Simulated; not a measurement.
C₆H₆N₄Ni (charge +1, doublet)

The calculation's input:

```
crystal:
  periodic: [false, false, false]
  atoms:
    - {symbol: Ni, position_ang: [-0.002749, 0.000057, -0.002363]}
    - {symbol: C, position_ang: [1.850900, 0.002631, -0.017191]}
    - {symbol: N, position_ang: [3.039408, 0.003269, -0.029117]}
    - {symbol: C, position_ang: [-0.004904, 1.856603, -0.001635]}
    - {symbol: N, position_ang: [-0.006032, 3.023297, -0.000576]}
    - {symbol: C, position_ang: [-0.004630, 4.437288, -0.001903]}
    - {symbol: H, position_ang: [-0.098206, 4.801562, 1.040944]}
    - {symbol: H, position_ang: [-0.862531, 4.805234, -0.599055]}
    - {symbol: H, position_ang: [0.945138, 4.804508, -0.438724]}
    - {symbol: C, position_ang: [-1.856306, -0.002694, 0.015641]}
    - {symbol: N, position_ang: [-3.044878, -0.004135, 0.022014]}
    - {symbol: C, position_ang: [0.000705, -1.856474, -0.001476]}
    - {symbol: N, position_ang: [0.003288, -3.023165, 0.000335]}
    - {symbol: C, position_ang: [0.009371, -4.437135, 0.004918]}
    - {symbol: H, position_ang: [-0.047990, -4.803951, -1.039660]}
    - {symbol: H, position_ang: [-0.866285, -4.807044, 0.574384]}
    - {symbol: H, position_ang: [0.945693, -4.799861, 0.473448]}
basis:
  gaussian: {orbitals: def2-TZVP, initial_orbitals: start.molden}
total_charge: 1
magnetization: {spin_polarized: true, initial_magnetization: 1}
hamiltonian: {xc: pbe0, dispersion: d4}
scf: {omitted_lower_state_checks: [starts]}
output: {orbitals: {seedname: orbitals}}
```

Command:

```sh
dft run in.yaml --threads 2 --pin off --events-out ev --progress --plain --max-ram 22528MiB --backend cuda --devices 0, --max-vram 18GiB
```

Geometry: PBE-D4/def2-SVP.

The calculation used UKS PBE0-D4/def2-TZVP.

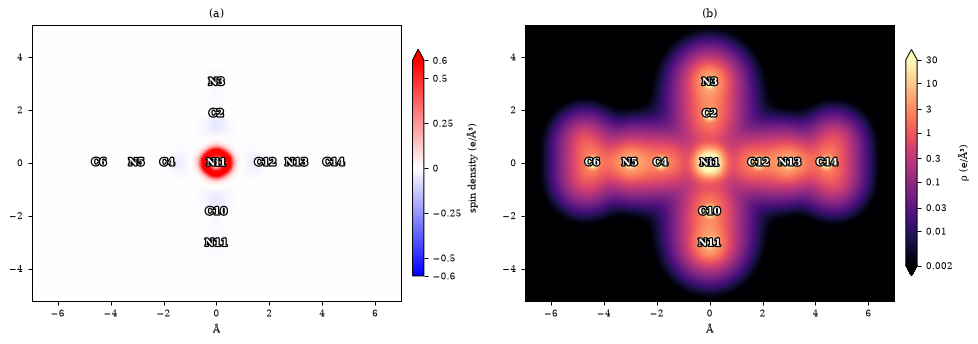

Figure 1. (a) spin density; (b) total electron density on the plane of atoms C10, Ni1 and C12.

> What do the fields say about this system?

Atoms in the plane: Ni, C and N.
C–N (1.17 Å): ρ is about 3.4 e/Å³ halfway.
C–Ni (1.85 Å): ρ is about 0.92 e/Å³ halfway.
The unpaired spin (1 electron) lies mostly on Ni1 (about 1.1), in electrons by Hirshfeld's partition.

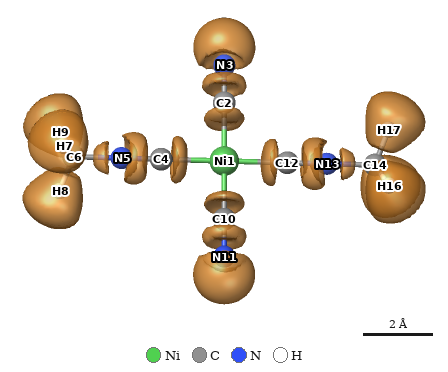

Figure 2. Isosurface of the ELF at 0.8 (orange), seen at a tilt. Core shells and regions of very low density are left out.

> Where are the electrons localised?

At this value the surface marks out six regions between bonded C–N atoms (shared pairs), six regions around hydrogen nuclei, four lobes of the valence shell of C pointing towards Ni (polar bonds) and two lobes on N, pointing away from the bonds (non-bonding electrons). Along the contacts the grid gives the following. C–N (1.17 Å): the ELF peaks at about 0.80 between the atoms (a multiple bond). C–Ni (1.85 Å): the ELF peaks at about 0.90 in the valence shell of C, 0.6 Å from its nucleus, and is about 0.40 at the midpoint.

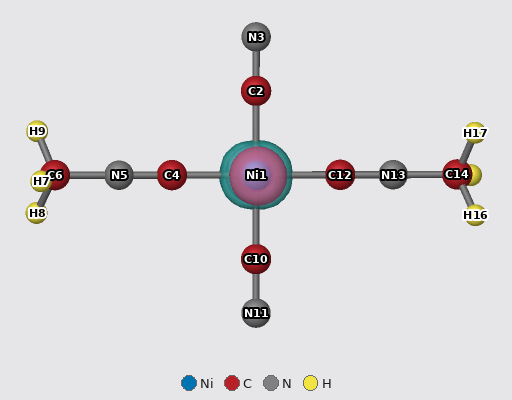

Figure 3. The LUMO (β) at ±0.2 Å⁻³ᐟ² (teal and pink are the two phases), seen across its widest extent.

> Describe this orbital and give its energy.

By Hirshfeld shares it lies mainly on Ni1 (about 85 %). Its energy is −9.96 eV.

The PBE0-D4/def2-TZVP single point behind this (17 atoms in its input) took 12 s (wall time) on one NVIDIA H100 GPU, with 2 threads of AMD EPYC 7R13. The host and GPU were shared with other jobs. The program was a development build.
